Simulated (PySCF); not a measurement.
Charges calculation of FeO

FeO (2 atoms in the cell), computed with Kohn-Sham DFT of a periodic cell in Gaussian orbitals, PBE, DFT+U, DZVP-MOLOPT-SR/GTH-PBE (PySCF 2.14.0).

The structure was built on a prototype by a generator; it need not be a known phase. The run did not end well. It belongs to a series of runs on one base structure; here: hubbard u = 8.

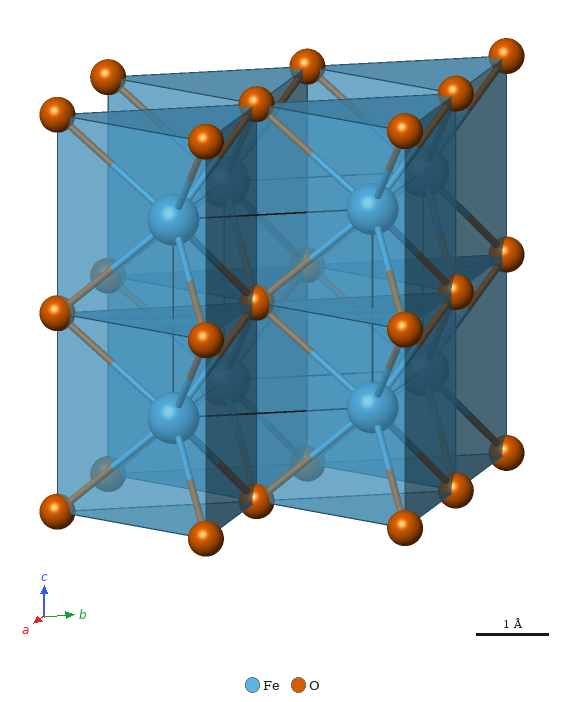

Fig. 1: The input geometry (polyhedral view of the cell of the calculation, seen slightly off an axis; polyhedra are completed across the faces of the cell).

### The input
```python
import json
import numpy as np
from pyscf.pbc import gto, scf, dft, df
from pyscf.pbc.tools import pyscf_ase
from ase.io import read

atoms = read('POSCAR')
cell = pyscf_ase.cell_from_ase(atoms)
cell.basis = {'Fe': 'DZVP-MOLOPT-SR-GTH-q16', 'O': 'DZVP-MOLOPT-SR-GTH-q6'}
cell.pseudo = {'Fe': 'GTH-PBE-q16', 'O': 'GTH-PBE-q6'}
cell.ke_cutoff = 311  # hartree
cell.exp_to_discard = 0.02
cell.precision = 1e-08
cell.max_memory = 5040  # MB
cell.verbose = 4
cell.build()

res = {}
kpts = cell.make_kpts([2, 2, 2])
mf = dft.KUKSpU(cell, kpts, xc='pbe', U_idx=['Fe 3d'], U_val=[8.0], minao_ref='MINAO')
mf = mf.multigrid_numint()
mf = mf.smearing(sigma=0.00183747, method='fermi')  # hartree
mf.conv_tol = 1e-07
mf.max_cycle = 60
mf.damp = 0.85
mf.diis_start_cycle = 12

# start: the atomic guess with the open shell of each site polarised
moments = [3.0, 0.0]
shells = ['d', 'p']
dm = mf.get_init_guess()
dm = dm[0] + dm[1]
pop = np.einsum('kij,kji->i', dm, mf.get_ovlp()).real / len(dm)
p = np.zeros(cell.nao)
for i in range(cell.natm):
    idx = [j for j, l in enumerate(cell.ao_labels(fmt=None)) if l[0] == i and l[2][-1] == shells[i]]
    p[idx] = np.clip(moments[i] / max(pop[idx].sum(), 0.1), -1, 1)
w = (p[:, None] + p) / 2
dm0 = np.array([dm * (1 + w) / 2, dm * (1 - w) / 2])

# first stage: moment held at 4 a cell, wide smearing
sigma, tol, cycles = mf.sigma, mf.conv_tol, mf.max_cycle
mf.nelec = (13 * 8, 9 * 8)
mf.fix_spin, mf.sigma, mf.conv_tol, mf.max_cycle = True, 0.01, 1e-4, 20
mf.kernel(dm0)
dm0 = mf.make_rdm1()
mf.fix_spin, mf.sigma, mf.conv_tol, mf.max_cycle = False, sigma, tol, cycles

mf.kernel(dm0)
res.update(converged=bool(mf.converged), e_tot=mf.e_tot, nelec=cell.nelectron, nao=cell.nao, mesh=list(map(int, cell.mesh)), a=cell.lattice_vectors().tolist(), coords=cell.atom_coords().tolist(),
           mo_energy=[[x.tolist() for x in s] for s in mf.mo_energy], mo_occ=[[x.tolist() for x in s] for s in mf.mo_occ])
res.update(e_free=mf.e_free, e_zero=mf.e_zero)
res.update(kpts=cell.get_scaled_kpts(kpts).tolist())
res['parts'] = {k: float(np.real(v)) for k, v in mf.scf_summary.items() if np.isscalar(v)}
json.dump(res, open('results.json', 'w'))
if not mf.converged:
    raise SystemExit('SCF not converged')

print('levels (eV)')
for i, kp in enumerate(res['kpts'][:40]):
    for s in (0, 1):
        print('k %7.4f %7.4f %7.4f %s ' % (*kp, 'ud'[s]), ' '.join('%.3f' % (x * 27.211386) for x in res['mo_energy'][s][i][:19]))

# Mulliken populations
dm, s = np.asarray(mf.make_rdm1()), np.asarray(mf.get_ovlp())
sites = cell.aoslice_by_atom()[:, 2:]
pop = np.einsum('skij,kji->si', dm, s).real / len(kpts)
res['moments'] = [(pop[0] - pop[1])[a0:a1].sum() for a0, a1 in sites]
tot = pop[0] + pop[1]
res['mulliken'] = [cell.atom_charge(i) - tot[a0:a1].sum() for i, (a0, a1) in enumerate(sites)]
print('Mulliken charges', np.round(res['mulliken'], 5))
print('Mulliken moments', np.round(res['moments'], 5))
res['meta_lowdin'] = mf.mulliken_meta()[1].tolist()
res['done'] = True
json.dump(res, open('results.json', 'w'))
```

### File POSCAR
```
FeO
1.0
    2.9029055100      0.0000000000      0.0000000000
   -1.4514527500      2.5139899200      0.0000000000
    0.0000000000      0.0000000000      2.8330919500
Fe O
1 1
Direct
    0.0000000000      0.0000000000      0.0000000000
    0.6666666667      0.3333333333      0.5000000000
```

Run as:
```bash
OMP_NUM_THREADS=4 python -u run.py > log
```

### Output
```
Discarded 0 diffused primitive functions, 0 contracted functions

PySCF version 2.14.0

[INPUT] verbose = 4
[INPUT] num. atoms = 2
[INPUT] num. electrons = 22
[INPUT] charge = 0
[INPUT] spin (= nelec alpha-beta = 2S) = 0
[INPUT] symmetry False subgroup None
[INPUT] Mole.unit = angstrom
[INPUT] Symbol           X                Y                Z      unit          X                Y                Z       unit  Magmom
[INPUT]  1 Fe     0.000000000000   0.000000000000   0.000000000000 AA    0.000000000000   0.000000000000   0.000000000000 Bohr   0.0
[INPUT]  2 O      1.451452756812   0.837996639916   1.416545975000 AA    2.742848193119   1.583584142747   2.676883935605 Bohr   0.0

nuclear repulsion = -93.6202694585248
number of shells = 7
number of NR pGTOs = 141
number of NR cGTOs = 39
basis = {'Fe': 'DZVP-MOLOPT-SR-GTH-q16', 'O': 'DZVP-MOLOPT-SR-GTH-q6'}
ecp = {}
lattice vectors  a1 [5.485696379, 0.000000000, 0.000000000]
                 a2 [-2.742848180, 4.750752429, 0.000000000]
                 a3 [0.000000000, 0.000000000, 5.353767871]
dimension = 3
low_dim_ft_type = None
Cell volume = 139.526
exp_to_discard = 0.02
rcut = 26.065511628493145 (nimgs = [6 6 5])
precision = 1e-08
pseudo = {'Fe': 'GTH-PBE-q16', 'O': 'GTH-PBE-q6'}
ke_cutoff = 311
    = [45 45 45] mesh (91125 PWs)

******** <class 'pyscf.pbc.scf.smearing.SmearingKUKSpU'> ********
method = SmearingKUKSpU
initial guess = minao
damping factor = 0.85
level_shift factor = 0
DIIS = <class 'pyscf.scf.diis.CDIIS'>
diis_start_cycle = 12
diis_space = 8
diis_damp = 0
SCF conv_tol = 0.0001
SCF conv_tol_grad = None
SCF max_cycles = 20
direct_scf = True
direct_scf_tol = 1e-13

******** PBC SCF flags ********
N kpts = 8
Exchange divergence treatment (exxdiv) = ewald
    madelung (= occupied orbital energy shift) = 0.2755497184133677
    Total energy shift due to Ewald probe charge = -1/2 * Nelec*madelung = -3.03104690255
Smearing method = fermi
DF object = <pyscf.pbc.df.fft.FFTDF object>
number of electrons per cell  alpha = 104 beta = 72
XC functionals = pbe
small_rho_cutoff = 0
Uniform grid, mesh = [45 45 45]
Discarded 0 diffused primitive functions, 0 contracted functions
-------------------------------------------------------------------------------
U indices and values:
 10-14 [8 eV] ==> 0 Fe 3dxy  0 Fe 3dyz  0 Fe 3dz^2 0 Fe 3dxz  0 Fe 3dx2-y2
-------------------------------------------------------------------------------
Set gradient conv threshold to 0.01
nelec by numeric integration = [12.50270554  9.50270554]
Discarded 0 diffused primitive functions, 0 contracted functions
-------------------------------------------------------------------------------
local rdm1 of atom 0 Fe 3d:
spin 0
      3dxy     3dyz    3dz^2     3dxz  3dx2-y2
[[ 1.08596 -0.       0.       0.      -0.     ]
 [-0.       1.08512 -0.       0.      -0.     ]
 [ 0.      -0.       1.08569 -0.      -0.     ]
 [ 0.       0.      -0.       1.08512  0.     ]
 [-0.      -0.      -0.       0.       1.08596]]
spin 1
      3dxy     3dyz    3dz^2     3dxz  3dx2-y2
[[ 0.49536 -0.       0.       0.      -0.     ]
 [-0.       0.4966  -0.       0.      -0.     ]
 [ 0.      -0.       0.49478  0.      -0.     ]
 [ 0.       0.       0.       0.4966   0.     ]
 [-0.      -0.      -0.       0.       0.49536]]
-------------------------------------------------------------------------------
init E= -138.880620952936
    sigma = 0.01  Optimized mu_alpha = 0.771597080969  entropy = 1.0418347329
    sigma = 0.01  Optimized mu_beta  = 0.699895952003  entropy = 1.0418347329
nelec by numeric integration = [13.  9.]
Discarded 0 diffused primitive functions, 0 contracted functions
-------------------------------------------------------------------------------
local rdm1 of atom 0 Fe 3d:
spin 0
      3dxy     3dyz    3dz^2     3dxz  3dx2-y2
[[ 0.71509  0.       0.      -0.       0.     ]
 [ 0.       0.92436  0.       0.       0.     ]
 [ 0.       0.       0.54771 -0.      -0.     ]
 [-0.       0.      -0.       0.92436  0.     ]
 [ 0.       0.      -0.       0.       0.7151 ]]
spin 1
      3dxy     3dyz    3dz^2     3dxz  3dx2-y2
[[ 0.12737 -0.      -0.      -0.      -0.     ]
 [-0.       0.01967  0.       0.      -0.     ]
 [-0.       0.       0.11566  0.       0.     ]
 [-0.       0.       0.       0.01967 -0.     ]
 [-0.      -0.       0.      -0.       0.12737]]
-------------------------------------------------------------------------------
    Total E(T) = -136.091982204184  Free energy = -136.102400551513  E0 = -136.097191377849
cycle= 1 E= -136.091982204184  delta_E= 2.79  |g|=   15  |ddm|= 7.89
    sigma = 0.01  Optimized mu_alpha = 0.583138335079  entropy = 0.399706559088
    sigma = 0.01  Optimized mu_beta  = 0.644462184632  entropy = 0.399706559088
nelec by numeric integration = [13.  9.]
Discarded 0 diffused primitive functions, 0 contracted functions
-------------------------------------------------------------------------------
local rdm1 of atom 0 Fe 3d:
spin 0
      3dxy     3dyz    3dz^2     3dxz  3dx2-y2
[[ 0.95002  0.       0.      -0.       0.     ]
 [ 0.       0.98493  0.      -0.       0.     ]
 [ 0.       0.       0.86327 -0.      -0.     ]
 [-0.      -0.      -0.       0.98493  0.     ]
 [ 0.       0.      -0.       0.       0.95002]]
spin 1
      3dxy     3dyz    3dz^2     3dxz  3dx2-y2
[[ 0.20457 -0.      -0.      -0.       0.     ]
 [-0.       0.04269  0.       0.      -0.     ]
 [-0.       0.       0.25986 -0.       0.     ]
 [-0.       0.      -0.       0.04269 -0.     ]
 [ 0.      -0.       0.      -0.       0.20457]]
-------------------------------------------------------------------------------
    Total E(T) = -138.776944512224  Free energy = -138.780941577815  E0 = -138.77894304502
cycle= 2 E= -138.776944512224  delta_E= -2.68  |g|= 6.88  |ddm|= 5.23
    sigma = 0.01  Optimized mu_alpha = 0.504866988277  entropy = 0.412038716739
    sigma = 0.01  Optimized mu_beta  = 0.58932169203  entropy = 0.412038716739
nelec by numeric integration = [13.  9.]
Discarded 0 diffused primitive functions, 0 contracted functions
-------------------------------------------------------------------------------
local rdm1 of atom 0 Fe 3d:
spin 0
      3dxy     3dyz    3dz^2     3dxz  3dx2-y2
[[ 0.98385  0.       0.      -0.       0.     ]
 [ 0.       0.98549  0.      -0.       0.     ]
 [ 0.       0.       0.98489 -0.      -0.     ]
 [-0.      -0.      -0.       0.98549  0.     ]
 [ 0.       0.      -0.       0.       0.98385]]
spin 1
      3dxy     3dyz    3dz^2     3dxz  3dx2-y2
[[ 0.25136 -0.      -0.      -0.       0.     ]
 [-0.       0.07155  0.       0.      -0.     ]
 [-0.       0.       0.30556 -0.       0.     ]
 [-0.       0.      -0.       0.07155 -0.     ]
 [ 0.      -0.       0.      -0.       0.25136]]
-------------------------------------------------------------------------------
    Total E(T) = -139.342829479561  Free energy = -139.346949866728  E0 = -139.344889673144
cycle= 3 E= -139.342829479561  delta_E= -0.566  |g|=  3.3  |ddm|=    2
    sigma = 0.01  Optimized mu_alpha = 0.498726940102  entropy = 0.458420518169
    sigma = 0.01  Optimized mu_beta  = 0.563670917883  entropy = 0.458420518169
nelec by numeric integration = [13.  9.]
Discarded 0 diffused primitive functions, 0 contracted functions
-------------------------------------------------------------------------------
local rdm1 of atom 0 Fe 3d:
spin 0
      3dxy     3dyz    3dz^2     3dxz  3dx2-y2
[[ 0.99089  0.       0.      -0.       0.     ]
 [ 0.       0.9936   0.      -0.       0.     ]
 [ 0.       0.       0.99292 -0.      -0.     ]
 [-0.      -0.      -0.       0.9936   0.     ]
 [ 0.       0.      -0.       0.       0.99089]]
spin 1
      3dxy     3dyz    3dz^2     3dxz  3dx2-y2
[[ 0.28011 -0.      -0.      -0.       0.     ]
 [-0.       0.09598  0.       0.      -0.     ]
 [-0.       0.       0.32529 -0.       0.     ]
 [-0.       0.      -0.       0.09598 -0.     ]
 [ 0.      -0.       0.      -0.       0.28011]]
-------------------------------------------------------------------------------
    Total E(T) = -139.468444874934  Free energy = -139.473029080116  E0 = -139.470736977525
cycle= 4 E= -139.468444874934  delta_E= -0.126  |g|= 1.61  |ddm|= 0.874
    sigma = 0.01  Optimized mu_alpha = 0.49634709303  entropy = 0.508953090424
    sigma = 0.01  Optimized mu_beta  = 0.551909523067  entropy = 0.508953090424
nelec by numeric integration = [13.  9.]
Discarded 0 diffused primitive functions, 0 contracted functions
-------------------------------------------------------------------------------
local rdm1 of atom 0 Fe 3d:
spin 0
      3dxy     3dyz    3dz^2     3dxz  3dx2-y2
[[ 0.99334  0.       0.      -0.       0.     ]
 [ 0.       0.99556  0.      -0.       0.     ]
 [ 0.       0.       0.99509 -0.      -0.     ]
 [-0.      -0.      -0.       0.99556  0.     ]
 [ 0.       0.      -0.       0.       0.99334]]
spin 1
      3dxy     3dyz    3dz^2     3dxz  3dx2-y2
[[ 0.29648 -0.      -0.      -0.       0.     ]
 [-0.       0.11026  0.       0.      -0.     ]
 [-0.       0.       0.33535 -0.       0.     ]
 [-0.       0.      -0.       0.11026 -0.     ]
 [ 0.      -0.       0.      -0.       0.29648]]
-------------------------------------------------------------------------------
    Total E(T) = -139.498980098261  Free energy = -139.504069629166  E0 = -139.501524863713
cycle= 5 E= -139.498980098261  delta_E= -0.0305  |g|= 0.789  |ddm|= 0.473
    sigma = 0.01  Optimized mu_alpha = 0.494023004885  entropy = 0.512515007199
    sigma = 0.01  Optimized mu_beta  = 0.546338069626  entropy = 0.512515007199
nelec by numeric integration = [13.  9.]
Discarded 0 diffused primitive functions, 0 contracted functions
-------------------------------------------------------------------------------
local rdm1 of atom 0 Fe 3d:
spin 0
      3dxy     3dyz    3dz^2     3dxz  3dx2-y2
[[ 0.99437  0.       0.      -0.       0.     ]
 [ 0.       0.99626  0.      -0.       0.     ]
 [ 0.       0.       0.99595 -0.      -0.     ]
 [-0.      -0.      -0.       0.99626  0.     ]
 [ 0.       0.      -0.       0.       0.99437]]
spin 1
      3dxy     3dyz    3dz^2     3dxz  3dx2-y2
[[ 0.3035  -0.      -0.      -0.       0.     ]
 [-0.       0.11549  0.       0.      -0.     ]
 [-0.       0.       0.34019 -0.       0.     ]
 [-0.       0.      -0.       0.11549 -0.     ]
 [ 0.      -0.       0.      -0.       0.3035 ]]
-------------------------------------------------------------------------------
    Total E(T) = -139.50689151607  Free energy = -139.512016666142  E0 = -139.509454091106
cycle= 6 E= -139.50689151607  delta_E= -0.00791  |g|= 0.423  |ddm|= 0.221
    sigma = 0.01  Optimized mu_alpha = 0.491936489618  entropy = 0.495131754973
    sigma = 0.01  Optimized mu_beta  = 0.543774289341  entropy = 0.495131754973
nelec by numeric integration = [13.  9.]
Discarded 0 diffused primitive functions, 0 contracted functions
-------------------------------------------------------------------------------
local rdm1 of atom 0 Fe 3d:
spin 0
      3dxy     3dyz    3dz^2     3dxz  3dx2-y2
[[ 0.99487  0.       0.      -0.       0.     ]
 [ 0.       0.99659  0.      -0.       0.     ]
 [ 0.       0.       0.99634 -0.      -0.     ]
 [-0.      -0.      -0.       0.99659  0.     ]
 [ 0.       0.      -0.       0.       0.99487]]
spin 1
      3dxy     3dyz    3dz^2     3dxz  3dx2-y2
[[ 0.30542 -0.      -0.      -0.       0.     ]
 [-0.       0.11626  0.       0.      -0.     ]
 [-0.       0.       0.3427  -0.       0.     ]
 [-0.       0.      -0.       0.11626 -0.     ]
 [ 0.      -0.       0.      -0.       0.30542]]
-------------------------------------------------------------------------------
    Total E(T) = -139.509712675039  Free energy = -139.514663992589  E0 = -139.512188333814
cycle= 7 E= -139.509712675039  delta_E= -0.00282  |g|= 0.265  |ddm|= 0.124
```

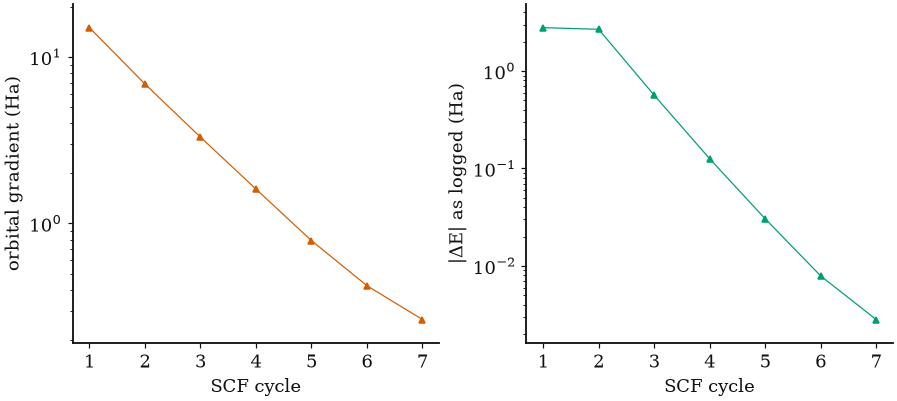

Fig. 2: Convergence of the self-consistent field: orbital gradient and size of the energy change against the SCF cycle. The run ended after 7 cycles.

```
    sigma = 0.01  Optimized mu_alpha = 0.490319499191  entropy = 0.472906924343
    sigma = 0.01  Optimized mu_beta  = 0.542708525722  entropy = 0.472906924343
```

### Outcome

| quantity | value |
| --- | --- |
| outcome | stopped at the time limit |
| space group (tolerance 0.01 Å) | P-6m2 (187) |
| hardware | 4 threads of AMD EPYC (Zen 3), 189 GiB of memory available, shared host |
| wall time | 13 min (CPU time 49 min) |
| peak memory | 0.6 GiB |

The run was cut off by its time limit, so the output is incomplete. Points of doubt noted for this run: coarse mesh.
